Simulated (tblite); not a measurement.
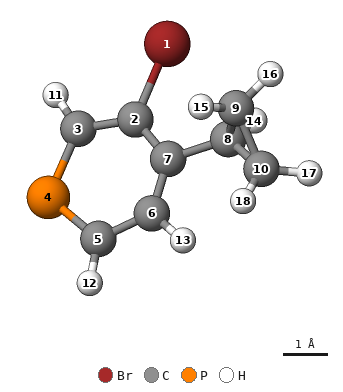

Starting structure of C₈H₈BrP. A ball-and-stick model, seen from a free direction.

These are results of GFN2-xTB geometry optimisation, gas phase (tblite 0.8.0), not measurements.

```xyz
18

Br    0.3603   -2.9092   -0.6137
C     1.1509   -1.1781   -0.3261
C     2.5323   -1.1797   -0.1594
P     3.2761    0.3888    0.0996
C     2.0566    1.6211    0.1281
C     0.7574    1.2095   -0.0762
C     0.3559   -0.0698   -0.2766
C    -1.1125   -0.3101   -0.4625
C    -1.9530   -0.5917    0.7545
C    -2.1196    0.7006   -0.0355
H     3.0846   -2.1064   -0.2126
H     2.2748    2.6757    0.2737
H    -0.0016    2.0062   -0.0531
H    -1.3817   -0.9178   -1.3372
H    -1.5624   -0.4526    1.7750
H    -2.8313   -1.2674    0.6547
H    -3.0032    0.8121   -0.7036
H    -1.8923    1.5750    0.5592
```

### What does the optimiser find from here?

H15 moves most after the best rigid fit: 0.38 Å. Largest moves by element: H 0.38 Å, Br 0.20 Å, C 0.17 Å, P 0.14 Å. Near-neighbour distances that change, for instance: Br1–C8 2.991 → 3.063 Å, C10–H17 1.113 → 1.079 Å, C2–C7 1.365 → 1.394 Å, C9–C10 1.524 → 1.497 Å. Among the angles between lasting bonds that change: C3–P4–C5 109.8° → 99.4°, C2–C3–P4 115.9° → 125.0°, P4–C5–C6 116.6° → 125.6°. The energy falls by 0.613 eV in 76 geometry steps. The run took 0.71 s on 1 thread of Arm Neoverse V1, with other jobs on the host.

The structure at the end:

```xyz
18

Br    0.3532   -2.8827   -0.4144
C     1.1280   -1.1290   -0.2309
C     2.4898   -1.0739   -0.0507
P     3.4092    0.3837    0.1462
C     2.1310    1.5460    0.0148
C     0.7987    1.2549   -0.1803
C     0.2733   -0.0288   -0.2905
C    -1.1846   -0.2342   -0.4890
C    -2.0353   -0.6957    0.6638
C    -2.2026    0.6854    0.1116
H     3.0434   -2.0038   -0.0224
H     2.4161    2.5879    0.0897
H     0.1040    2.0807   -0.2617
H    -1.4258   -0.6663   -1.4554
H    -1.5601   -0.7990    1.6280
H    -2.7959   -1.4368    0.4731
H    -3.0877    0.9085   -0.4643
H    -1.8635    1.5094    0.7206
```

The end point in the same view:

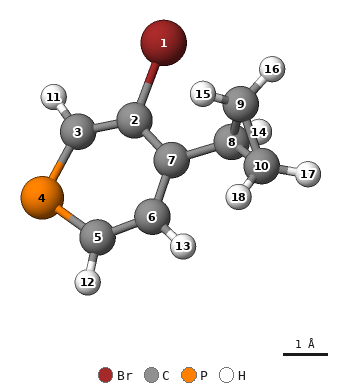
